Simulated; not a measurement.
# SnPb (model cell, started as rocksalt type): a soft mode frozen in

Aim: this structure of SnPb (model cell, started as rocksalt type) is to be tested for unstable modes, and one is followed downhill.

Program: an electronic-structure code. Level of theory: DFT PBEsol, scalar-relativistic, plane waves, PAW; PAW set soft_1. Results are calculated unless marked as measured.

The structure was built from a prototype and need not be the compound's stable phase.

## Step 1: Starting point

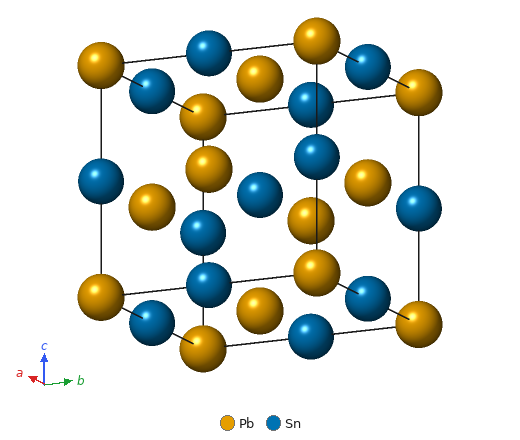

Start, viewed from a free direction; lead orange, tin blue. This picture shows the conventional cell, with its axes. Some periodic images of atoms are drawn too.

## Step 2: Phonons on a q mesh

The cell comes from relaxations at this level that are not shown. Stability and thermal properties need the whole zone. Linear response on a 4×4×4 q mesh gives force constants as far as a supercell of that size would.

Contents of input.yaml:

```yaml
crystal:
  lattice:
    - [0.0, 3.1111967091, 3.1111967091]
    - [3.1111967091, 0.0, 3.1111967091]
    - [3.1111967091, 3.1111967091, 0.0]
  atoms:
    - { symbol: Pb, position: [0.0, 0.0, 0.0] }
    - { symbol: Sn, position: [0.5, 0.5, 0.5] }
kpoints:
  mp_grid: { grid: [12, 12, 12] }
hamiltonian:
  xc: pbesol
  pseudopotentials: { kind: paw, paw: { folder: soft_1 }, xc_functional: pbe }
scf:
  occupations: { method: methfessel_paxton, width: 0.2 }
output:
  eigenvalues: true
phonons:
  method: dfpt
  qmesh: [4, 4, 4]
  temperatures: { t_max: 1000, t_step: 50 }
  qpath:
    path:
      - [[0.0, 0.0, 0.0], [0.5, 0.0, 0.5], [0.625, 0.25, 0.625]]
      - [[0.375, 0.375, 0.75], [0.0, 0.0, 0.0], [0.5, 0.5, 0.5], [0.5, 0.25, 0.75], [0.5, 0.0, 0.5]]
    npoints: 10
```

Command:

```bash
dft run input.yaml --threads 4 --pin off --max-ram 10240MiB --backend cpu --events-out ev --progress --plain --runs-dir out
```

Numbers of over 12 decimals in the logs are rounded to 6 here.

Output:

```text
Engine: dft, aarch64-unknown-linux-gnu
Pseudopotentials: kind: paw
Pseudopotential: Pb, paw, valence charge 14, recommended cutoff 420 eV (normal), soft_1/Pb.paw
Pseudopotential: Sn, paw, valence charge 14, recommended cutoff 420 eV (normal), soft_1/Sn.paw
Functional definition: PBEsol
  exchange = pbesol_x
  correlation = pbesol_c
Crystal: 2 atoms, lattice volume = 60.230 Å³
Basis set: ecut = 420 eV, 1243 PW (Γ), exchange–correlation on 60×60×60 points (8 copies of the dense FFT grid, shifted against one another)
Bands: 18, of which v1, the nominal top of the filled ones, is band 14 counted from 1 (13 counted from 0)
Symmetry: 48 space group operations
k-points: 72 of 1728
Non-local potential: Pb, projectors of the file, l = 0: 2, l = 1: 2, l = 2: 2, l = 3: 1
Non-local potential: Sn, projectors of the file, l = 0: 2, l = 1: 2, l = 2: 2, l = 3: 1
PAW form: soft (Blöchl's): semilocal exchange-correlation on the pseudo side does not see the compensation charge
PAW frozen core: Pb, regenerated for the run's functional, and the local potential with it (the file was generated under x = pbe(κ = 0.804, μ = 0.219515), c = pbe(β = 0.066725))
PAW frozen core: Sn, regenerated for the run's functional, and the local potential with it (the file was generated under x = pbe(κ = 0.804, μ = 0.219515), c = pbe(β = 0.066725))
PAW one-centre angular grid: Pb, 590 points (default); XC on 64 Gauss nodes
PAW one-centre angular grid: Sn, 590 points (default); XC on 64 Gauss nodes
Initial density: superposition of atomic densities (chi_scale 0.1, normalization cell, long waves kept (reshape's long-wave potential 0.00 eV rms))
Initial wavefunctions: pseudopotential atomic-orbital guess
Functional: x = pbesol(κ = 0.804, μ = 0.123457), c = pbesol(β = 0.046)
SCF iter   1: F=—  HF=-17706.917297 eV  |F-HF|=—  |Δ(HF+E_count)|=         —  Δρ=2.06e-2  dr2=5.05e-1  ethr=3.10e-3  ⟨swp⟩=5.8  Hψ=6900  notcnv=0
preconditioner: auto → Kerker (q_TF=auto, 2.401 Å⁻¹)  [metal: Δε(μ)=0.040 eV  Ē_g=18.426 eV  σ=0.200 eV  W_gap=0.17  n_scr=14 (ndim 8)  ℏωp=25.3 eV  f_vac=0.000  D(μ)=1.49/eV (n_scr^D=14)]
SCF iter   2: F=—  HF=-17706.778588 eV  |F-HF|=—  |Δ(HF+E_count)|=   1.39e-1  S|Δr|=    0.00e0  Δρ=1.15e-2  dr2=1.61e-1  ethr=1.80e-3  ⟨swp⟩=2.0  Hψ=2112  notcnv=0  defer=3
SCF iter   3: F=—  HF=-17706.726278 eV  |F-HF|=—  |Δ(HF+E_count)|=   5.23e-2  S|Δr|=    0.00e0  Δρ=2.74e-3  dr2=7.31e-3  ethr=5.73e-4  ⟨swp⟩=2.2  Hψ=2174  notcnv=0  defer=3
SCF iter   4: F=—  HF=-17706.724510 eV  |F-HF|=—  |Δ(HF+E_count)|=   1.77e-3  S|Δr|=    0.00e0  Δρ=2.98e-4  dr2=4.81e-5  ethr=2.61e-5  ⟨swp⟩=2.9  Hψ=2021  notcnv=0  defer=3
SCF iter   5: F=—  HF=-17706.724526 eV  |F-HF|=—  |Δ(HF+E_count)|=   1.62e-5  S|Δr|=    0.00e0  Δρ=1.32e-4  dr2=1.27e-5  ethr=1.72e-7  ⟨swp⟩=2.0  Hψ=2284  notcnv=0  defer=3
SCF iter   6: F=—  HF=-17706.724536 eV  |F-HF|=—  |Δ(HF+E_count)|=   1.01e-5  S|Δr|=    0.00e0  Δρ=4.80e-5  dr2=1.98e-6  ethr=4.54e-8  ⟨swp⟩=2.8  Hψ=1904  notcnv=0  defer=3
SCF iter   7: F=—  HF=-17706.724535 eV  |F-HF|=—  |Δ(HF+E_count)|=   1.67e-6  S|Δr|=    0.00e0  Δρ=1.22e-5  dr2=1.21e-7  ethr=7.06e-9  ⟨swp⟩=2.0  Hψ=1533  notcnv=0  defer=5
SCF iter   8: F=—  HF=-17706.724535 eV  |F-HF|=—  |Δ(HF+E_count)|=   2.44e-9  S|Δr|=    0.00e0  Δρ=2.13e-6  dr2=3.98e-9  ethr=4.33e-10  ⟨swp⟩=2.0  Hψ=1806  notcnv=0  defer=5
SCF iter   9: F=—  HF=-17706.724535 eV  |F-HF|=—  |Δ(HF+E_count)|=  2.33e-10  S|Δr|=    0.00e0  Δρ=5.93e-7  dr2=1.75e-10  ethr=1.42e-11  ⟨swp⟩=2.1  Hψ=1923  notcnv=0  defer=5
SCF iter  10: F=-17706.724535 eV  HF=-17706.724535 eV  |F-HF|=3.64e-12  |Δ(HF+E_count)|=  2.91e-11  S|Δr|=    0.00e0  Δρ=7.85e-8  dr2=3.63e-12  ethr=1.00e-12  ⟨swp⟩=5.6  Hψ=6959  notcnv=0
SCF 1 converged in 10 iterations: F = -17706.724535 eV  dr2 = 3.63e-12
  greatest PAW one-centre occupation: 0.991 electrons in one spin orbital (limit 2), on the Sn atom at site 1 (counted from 0), in its partial waves of l = 2
Initial density: read from a saved state, or passed on in memory by an earlier SCF of this step, an earlier step, the calling program or the single point that the run made first
iter 1 solved again at ethr=1.80e-7 eV; its pass at ethr=3.10e-3 eV (dr2=5.03e-5 eV) is discarded
SCF iter   1: F=—  HF=-17706.724534 eV  |F-HF|=—  |Δ(HF+E_count)|=         —  Δρ=1.19e-6  dr2=5.10e-10  ethr=1.80e-7  ⟨swp⟩=3.3  Hψ=10554  notcnv=0
eigensolver tolerance schedule: the retry pair's looser diagonalisation over-reported the residual by 98710.80 of it (diagonalisation noise at an unbounded share of the residual, at the tolerance the schedule requests for it); recorded, not acted on — ethr = c·dr2/N_el stays at c = 1.0e-1
preconditioner: auto → Kerker (q_TF=auto, 2.401 Å⁻¹)  [metal: Δε(μ)=0.024 eV  Ē_g=18.638 eV  σ=0.200 eV  W_gap=0.10  n_scr=14 (ndim 8)  ℏωp=25.3 eV  f_vac=0.000  D(μ)=1.51/eV (n_scr^D=14)]
SCF iter   2: F=—  HF=-17706.724535 eV  |F-HF|=—  |Δ(HF+E_count)|=   5.03e-7  S|Δr|=    0.00e0  Δρ=6.96e-7  dr2=1.85e-10  ethr=1.82e-12  ⟨swp⟩=3.8  Hψ=3495  notcnv=0
SCF iter   3: F=—  HF=-17706.724535 eV  |F-HF|=—  |Δ(HF+E_count)|=  1.09e-10  S|Δr|=    0.00e0  Δρ=4.24e-7  dr2=6.52e-11  ethr=1.00e-12  ⟨swp⟩=2.0  Hψ=2149  notcnv=0
SCF iter   4: F=—  HF=-17706.724535 eV  |F-HF|=—  |Δ(HF+E_count)|=  4.00e-11  S|Δr|=    0.00e0  Δρ=1.94e-7  dr2=1.30e-11  ethr=1.00e-12  ⟨swp⟩=1.0  Hψ=1296  notcnv=0
SCF iter   5: F=-17706.724535 eV  HF=-17706.724535 eV  |F-HF|=3.64e-12  |Δ(HF+E_count)|=  3.64e-12  S|Δr|=    0.00e0  Δρ=7.30e-8  dr2=1.74e-12  ethr=1.00e-12  ⟨swp⟩=3.0  Hψ=3202  notcnv=0
SCF 2 converged in 5 iterations: F = -17706.724535 eV  dr2 = 1.74e-12
phonons: the bands overlap, so this run is a metal and interpolates without the dipole-dipole term. If the crystal is really an insulator or semiconductor, its LO-TO splitting is missing
NSCF: frozen V_eff on 72 k-points
WARN: eigensolver did not converge in 2 slots of this pass, the one above among them; of largest residual over every band (k=28): 1 band(s) unlocked (lowest unlocked band 17, counted from 0; max residual 9.47e-6 eV among the unlocked bands, 9.47e-6 eV over every band); of lowest unlocked band (k=28): band 17
NSCF: frozen V_eff on 163 k-points
DFPT response loops at q = (0, 0, 0) (fractional): preconditioner auto → Kerker (q_TF=auto, 2.401 Å⁻¹) (partly filled bands, converged f_vac=0.000); β = 1.00, the filter's whole step (`scf.mixing.beta` (0.50) is not read by the response loops under this deck's `scf.mixing.preconditioner`; to damp them name `kerker` or `kerker_dos`, under which they read `scf.mixing.beta`, and type it under 1.00, their step now; both keys bind the ground state too); Broyden in place of MSR1
NSCF: frozen V_eff on 1872 k-points
DFPT response loops at q = (0, 0, 0.25) (fractional): mixed as the last ones told, above
NSCF: frozen V_eff on 952 k-points
DFPT response loops at q = (0, 0, -0.5) (fractional): mixed as the last ones told, above
NSCF: frozen V_eff on 1020 k-points
DFPT response loops at q = (0, 0.25, 0.25) (fractional): mixed as the last ones told, above
NSCF: frozen V_eff on 3456 k-points
DFPT response loops at q = (0, 0.25, -0.5) (fractional): mixed as the last ones told, above
NSCF: frozen V_eff on 1872 k-points
DFPT response loops at q = (0, 0.25, -0.25) (fractional): mixed as the last ones told, above
NSCF: frozen V_eff on 560 k-points
DFPT response loops at q = (0, -0.5, -0.5) (fractional): mixed as the last ones told, above
NSCF: frozen V_eff on 1020 k-points
DFPT response loops at q = (0.25, -0.5, -0.25) (fractional): mixed as the last ones told, above
SCF converged after 10 iterations
Stability not checked: this state was not tested for a lower state beside it, because cold or Methfessel-Paxton smearing, or corrected tetrahedra, fill the levels in a way that the test cannot read (fill_not_monotonic; see scf.lower_state_search)
Free energy (F): -17706.724535 eV
Harris-Foulkes:  -17706.724535 eV  (|F-HF|=3.64e-12)
Internal energy: -17706.721402 eV  (E = F + TS)
E sigma→0 (E₀):  -17706.723751 eV
Entropy (-TS):   -0.003133 eV (-1.567 meV/atom)
Fermi energy:    9.954680 eV
--- Per-component energies (eV) ---
  E_band       = -139.186994
  E_kinetic    = 462.096861
  E_local      = -2121.160368  (includes V_loc(G=0)·N_el)
  E_nonlocal   = 454.710570
  E_hartree    = 939.841341
  E_xc         = -328.302720
  E_vxc        = -217.894292  (∫ρ·V_xc dr)
  E_paw        = -14540.392289  (= ΣΔE_a)
  E_vpaw       = -596.622679  (= ΣTr[D̂ρ^β])
  E_aug_tail   = 0.000279  (compensation charges beyond the density's cutoff)
  E_ewald      = -2573.862086
  E_core_change = 0.347010  (= ΣΔE_core)
  E_smearing   = -0.003133  (= −TS)
  E_closure    = -0.000000  (closes the sum)
  Σ components = -17706.724535   (vs F -17706.724535, Δ=0.00e0)
--- Band table (eV; the first three rows and the last of 72) ---
  k-point 0: bands = [... 10 lower, -1.3110, 7.7288, 10.1618, 10.1618, 10.1618, 15.2250, 15.2250, 15.2250]
  k-point 1: bands = [... 10 lower, -1.2312, 7.2164, 10.1793, 10.1793, 10.4861, 14.8605, 14.8744, 14.8744]
  k-point 2: bands = [... 10 lower, -0.9926, 6.1614, 10.2396, 10.2396, 10.9705, 14.1229, 14.1229, 14.1301]
  k-point 71: bands = [... 10 lower, 1.7927, 3.3008, 6.4493, 6.4493, 11.9921, 12.3997, 16.1865, 16.1865]
--- Phonons (Γ-DFPT): 2 representative perturbations + reference (Σ response iterations 6) ---
  ASR residual: 9.106e-6 → 0.000e0 eV/Å²; symmetrization residual: 6.923e-5 eV/Å²
  ASR residual per site (eV/Å²): 2.43e-6 9.11e-6
  Γ frequencies (cm⁻¹): 0.00 0.00 0.00 109.02 109.02 109.02
--- Phonons (arbitrary-q DFPT): 8 irreducible q on the 4×4×4 mesh ---
  q = [0.0000, 0.0000, 0.0000] (star 1, of the zone-centre solve; hermiticity 4.20e-5, symmetrization 6.99e-12): -0.00 0.00 0.00 109.02 109.02 109.02
  q = [0.0000, 0.0000, 0.2500] (star 8, 2 solved perturbations on 936 of 1728 k-point pairs; hermiticity 9.06e-6, symmetrization 4.30e-12): 38.97 38.97 48.75 65.77 82.73 82.73
  q = [0.0000, 0.0000, -0.5000] (star 4, 2 solved perturbations on 476 of 1728 k-point pairs; hermiticity 4.15e-13, symmetrization 7.45e-12): 61.76 61.76 71.08 78.92 78.92 94.58
  q = [0.0000, 0.2500, 0.2500] (star 6, 4 solved perturbations in 1608 linear systems a pass and spin channel, the states on 510 of 1728 k-point pairs; hermiticity 4.70e-5, symmetrization 8.84e-13): -13.98 -13.98 60.14 86.63 104.02 104.02
  q = [0.0000, 0.2500, -0.5000] (star 24, 4 solved perturbations in 5328 linear systems a pass and spin channel, the states on 1728 of 1728 k-point pairs; hermiticity 8.00e-6, symmetrization 2.37e-12): 34.66 36.20 42.17 94.05 96.27 103.70
  q = [0.0000, 0.2500, -0.2500] (star 12, 4 solved perturbations in 2892 linear systems a pass and spin channel, the states on 936 of 1728 k-point pairs; hermiticity 3.75e-5, symmetrization 4.08e-12): -16.12 52.75 65.42 77.70 86.09 104.17
  q = [0.0000, -0.5000, -0.5000] (star 3, 4 solved perturbations in 886 linear systems a pass and spin channel, the states on 280 of 1728 k-point pairs; hermiticity 3.61e-5, symmetrization 1.59e-12): -25.37 -22.89 -22.89 110.20 110.20 112.27
  q = [0.2500, -0.5000, -0.2500] (star 6, 4 solved perturbations in 1544 linear systems a pass and spin channel, the states on 510 of 1728 k-point pairs; hermiticity 2.58e-5, symmetrization 1.69e-12): -20.56 -20.56 65.88 84.59 109.23 109.23
  sum rule: each row above includes the acoustic sum rule's correction from the zone centre's row sums; it moved no ω² by more than (0.14 cm⁻¹)²
  mesh force constants: q→R imaginary residual 9.26e-18; ASR residual 9.106e-6 → 0.000e0 eV/Å²; symmetrization residual 2.220e-15 eV/Å²
  interpolated dispersion: 62 rows × 6 modes
  density of states and harmonic sums: on the 20×20×20 q-mesh, interpolated from the force constants of a 4×4×4 supercell (no non-analytic term)
  largest difference from the sums on the solved wave vectors: F 5.39e-2 eV, S 6.38e-5 and C_V 1.01e-5 eV/K
  zero-point energy: 0.023874 eV/cell   skipped modes (ω ≤ 0): 188, of them read as no rigid motion or as one in doubt: 185 (6.349e-1 modes/cell left out, lowest -26.18 cm⁻¹)   left out of the sums: 1.06e-1 of the cell's modes: C_V's classical limit lies that fraction below 3 k_B per atom; for a crystal, a wire or a layer, F and S can be off by more, and a phonons.interpolated_qmesh denser along its periods is the remedy for the sampling
```

Wall time 6.9 min (4 threads of Arm Neoverse V1, shared host); peak memory 4.1 GiB; 27 min of CPU time.

Reading the cycles: dr2 is the Hartree energy of the density residual (eV), the measure of convergence; HF is the Harris–Foulkes estimate of the energy, which meets the free energy F at convergence.

This step gave:

```yaml
volume_per_atom: 30.11 Å³
gap_on_the_k_mesh: 0 eV
sum_rule_residual_before_enforcement: 9.11e-6 eV/Å²
lowest_frequency_on_the_path: -26.27 cm⁻¹
point_group: m-3m
highest_frequency_on_the_path_or_at_a_solved_wavevector: 112.9 cm⁻¹
highest_optical_mode_at_the_zone_centre_no_lo_to_term: 109.0 cm⁻¹
lowest_optical_zone_centre_mode: 109.0 cm⁻¹
lowest_mode_on_the_q_mesh_acoustic_modes_at_gamma_apart: -25.37 cm⁻¹
```

Frequencies (cm⁻¹) solved at each irreducible wavevector; negative means imaginary. Frequencies by wavevector, by row:

| q in reciprocal lattice units | star | mode 1 | mode 2 | mode 3 | mode 4 | mode 5 | mode 6 |
| --- | --- | --- | --- | --- | --- | --- | --- |
| 0 0 0 | 1 | 0 | 0 | 0 | 109 | 109 | 109 |
| 0 0 0.25 | 8 | 39 | 39 | 48.8 | 65.8 | 82.7 | 82.7 |
| 0 0 -0.5 | 4 | 61.8 | 61.8 | 71.1 | 78.9 | 78.9 | 94.6 |
| 0 0.25 0.25 | 6 | -14 | -14 | 60.1 | 86.6 | 104 | 104 |
| 0 0.25 -0.5 | 24 | 34.7 | 36.2 | 42.2 | 94 | 96.3 | 103.7 |
| 0 0.25 -0.25 | 12 | -16.1 | 52.8 | 65.4 | 77.7 | 86.1 | 104.2 |
| 0 -0.5 -0.5 | 3 | -25.4 | -22.9 | -22.9 | 110.2 | 110.2 | 112.3 |
| 0.25 -0.5 -0.25 | 6 | -20.6 | -20.6 | 65.9 | 84.6 | 109.2 | 109.2 |

Interpolated from a 4×4×4 q mesh. The phonon branches at the labelled points (cm⁻¹):

| point | branch 1 | branch 2 | branch 3 | branch 4 | branch 5 | branch 6 |
| --- | --- | --- | --- | --- | --- | --- |
| Γ | 0 | 0 | 0 | 109 | 109 | 109 |
| X | -25 | -23 | -23 | 110 | 110 | 112 |
| U | -26 | 34 | 45 | 94 | 97 | 113 |
| jump to K | -26 | 34 | 45 | 94 | 97 | 113 |
| Γ | 0 | 0 | 0 | 109 | 109 | 109 |
| L | 62 | 62 | 71 | 79 | 79 | 95 |
| W | -21 | -21 | 66 | 85 | 109 | 109 |
| X | -25 | -23 | -23 | 110 | 110 | 112 |

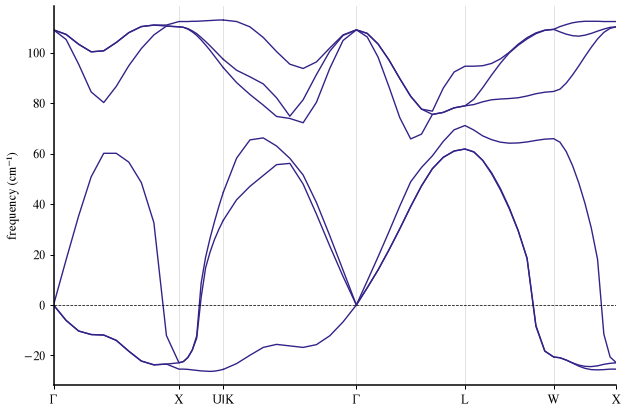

Phonon branches along the path.

Symmetry leaves 8 wavevectors to solve. The lowest mode among them, the acoustic zeros apart, lies at q = (0, -0.5, -0.5) and is imaginary, 25.4i cm⁻¹, so the energy falls along it.

## Step 3: The mode frozen in, largest atomic shift 0 Å

The mode followed lies at q = (0, -0.5, -0.5) with frequency 22.9i cm⁻¹ and is 2-fold degenerate, one of the unstable modes though not the softest. At small amplitude the distorted cell has space group no. 63 by a symmetry search on the positions. The undistorted cell that holds it gives the zero of energy on the same k mesh.

System of this step: SnPb (model cell, started as rocksalt type). Symmetry: Fm-3m, No. 225, cubic system. Conventional cell: a = 6.222 Å, b = 6.222 Å, c = 6.222 Å, α = 90.00°, β = 90.00°, γ = 90.00°. Pb has 6 Sn at 3.11 Å nearest. Nearest to Sn lie 6 Pb at 3.11 Å. Farther neighbours are not listed.

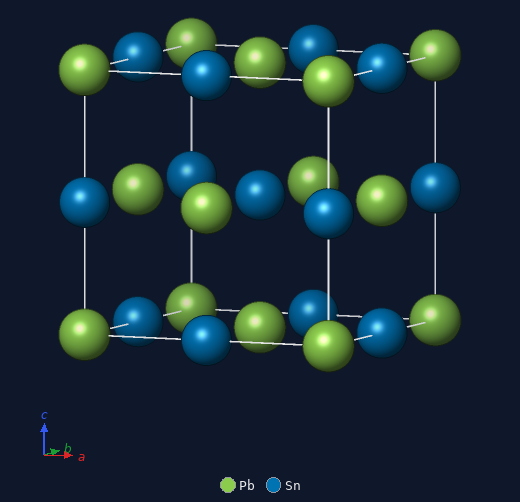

The cell of this step (lead green, tin blue). Some periodic images of atoms are drawn too.

input.yaml, the sections that differ from step 2:

```yaml
crystal:
  lattice:
    - [0.0, -3.1111967091, -3.1111967091]
    - [0.0, 3.1111967091, -3.1111967091]
    - [6.2223934182, 0.0, 0.0]
  atoms:
    - { symbol: Pb, position: [0.5, 0.5, 0.5] }
    - { symbol: Pb, position: [0.0, 0.0, 0.0] }
    - { symbol: Sn, position: [0.5, 0.5, 0.0] }
    - { symbol: Sn, position: [0.0, 0.0, 0.5] }
kpoints:
  mp_grid: { grid: [10, 10, 8] }
output:
  forces: true
  stress: true
  eigenvalues: true
# hamiltonian, scf: as in step 2
# phonons: removed
```

Output:

```text
[...]
Crystal: 4 atoms, lattice volume = 120.460 Å³
Basis set: ecut = 420 eV, 2405 PW (Γ), exchange–correlation on 60×60×90 points (8 copies of the dense FFT grid, shifted against one another)
Bands: 34, of which v1, the nominal top of the filled ones, is band 28 counted from 1 (27 counted from 0)
Symmetry: 32 space group operations
[...]
k-points: 105 of 800
[...]
k-point 0: bands = [... 24 lower, 7.7288, 7.8844, 7.8844, 10.1598, 10.1627, 10.1627, 13.1196, 15.2250, ... 2 higher]
  k-point 1: bands = [... 24 lower, 7.3606, 7.9474, 7.9474, 10.0304, 10.0304, 10.6883, 13.1702, 14.3999, ... 2 higher]
  k-point 2: bands = [... 24 lower, 6.8888, 8.1327, 8.1327, 9.6906, 9.6906, 11.8070, 12.8820, 13.3221, ... 2 higher]
  k-point 104: bands = [... 24 lower, 6.4501, 6.4501, 6.4501, 6.4501, 11.9902, 11.9902, 12.3998, 12.3998, ... 2 higher]
[key lines of the parts left out:]
SCF converged after 8 iterations
Free energy (F): -35413.448681 eV
Fermi energy:    9.953145 eV
P = ⅓ Tr σ = 0.0326 GPa (0.326 kbar)
```

The job ended after 6.7 s (4 threads; peak memory 0.6 GiB).

This step gave:

| Quantity | Value |
| --- | --- |
| pressure | 0.03259 GPa |
| energy from the undistorted cell | 0 meV/atom |

The run ends at a pressure of 0.03 GPa.

## Step 4: The mode frozen in, largest atomic shift 0.6 Å

The atoms are moved along the unstable eigenvector, the largest shift by 0.6 Å, with the cell fixed.

input.yaml, the sections that differ from step 3:

```yaml
crystal:
  lattice:
    - [0.0, -3.1111967091, -3.1111967091]
    - [0.0, 3.1111967091, -3.1111967091]
    - [6.2223934182, 0.0, 0.0]
  atoms:
    - { symbol: Pb, position: [0.5945288852, 0.5945288852, 0.5] }
    - { symbol: Pb, position: [-0.0945288852, -0.0945288852, 0.0] }
    - { symbol: Sn, position: [0.4035740816, 0.4035740816, 0.0] }
    - { symbol: Sn, position: [0.0964259184, 0.0964259184, 0.5] }
# kpoints, hamiltonian, scf, output: as in step 3
```

Output:

```text
[...]
Crystal: 4 atoms, lattice volume = 120.460 Å³
Basis set: ecut = 420 eV, 2405 PW (Γ), exchange–correlation on 60×60×90 points (8 copies of the dense FFT grid, shifted against one another)
Bands: 34, of which v1, the nominal top of the filled ones, is band 28 counted from 1 (27 counted from 0)
Symmetry: 8 space group operations
[...]
k-points: 155 of 800
[...]
k-point 0: bands = [... 24 lower, 6.1352, 8.5057, 9.2060, 9.2861, 9.7978, 11.6009, 13.5468, 14.1778, ... 2 higher]
  k-point 1: bands = [... 24 lower, 6.1506, 8.5375, 8.9424, 9.2620, 9.6006, 12.0156, 13.8139, 14.0501, ... 2 higher]
  k-point 2: bands = [... 24 lower, 6.9477, 8.5041, 8.6280, 9.1577, 9.1893, 12.5762, 13.0684, 13.8348, ... 2 higher]
  k-point 154: bands = [... 24 lower, 6.0064, 6.0064, 6.4915, 6.4915, 12.0321, 12.0321, 12.4895, 12.4895, ... 2 higher]
[key lines of the parts left out:]
SCF converged after 7 iterations
Free energy (F): -35413.554149 eV
Fermi energy:    10.005926 eV
P = ⅓ Tr σ = -0.7905 GPa (-7.905 kbar)
```

Wall time 9.6 s (4 threads); peak memory 0.71 GiB.

Numbers from this step:

```yaml
pressure: -0.7905 GPa
energy_from_the_undistorted_cell: -26.46 meV/atom
```

The energy, extrapolated to zero smearing, is -26.46 meV/atom against the undistorted cell.

The run ends at a pressure of -0.79 GPa, with forces up to 0.035 eV/Å.

(Part 1 of 3 ends here.)

[Logs are printed without paths, hosts, clocks, repeated set-up lines and the standing remarks that a program may print on its own settings, such as how far it seeks lower states.]

[Hosts, paths, dates, database ids (printed as entryN), source tags and the programs' standing remarks are cut or masked in the printed files.]
